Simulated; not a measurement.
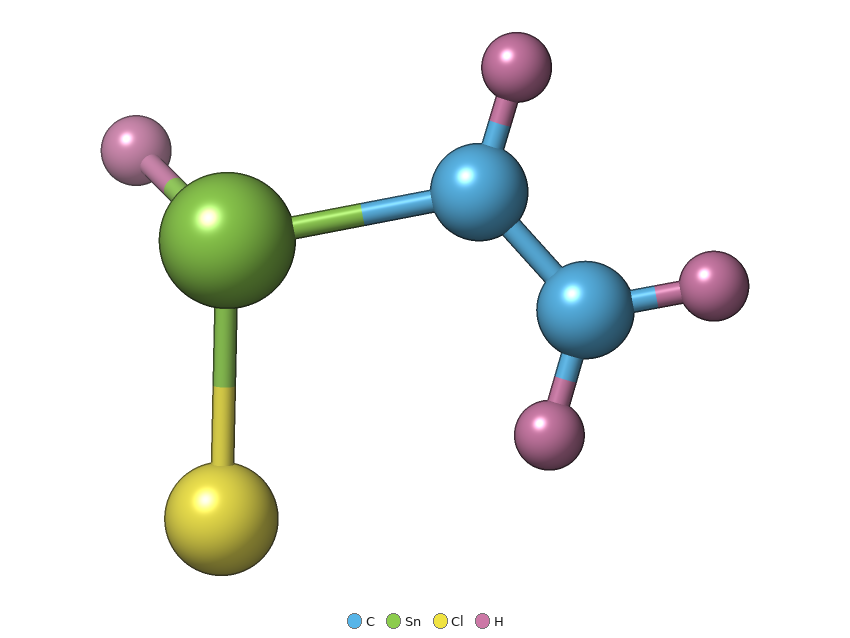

State: neutral, doublet. Computed geometry: PBE-D4/def2-SVP optimisation. No frequency run is at hand to confirm it as a minimum.

Give the structural formula.

SMILES: C=[CH][SnH][Cl]

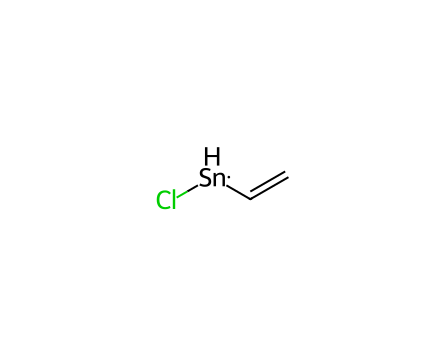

Time and hardware: the calculation behind this (8 atoms in its input) needed 19 s (wall time) on 4 threads of Arm Neoverse V2. The host was shared with other jobs. The program was a development build.
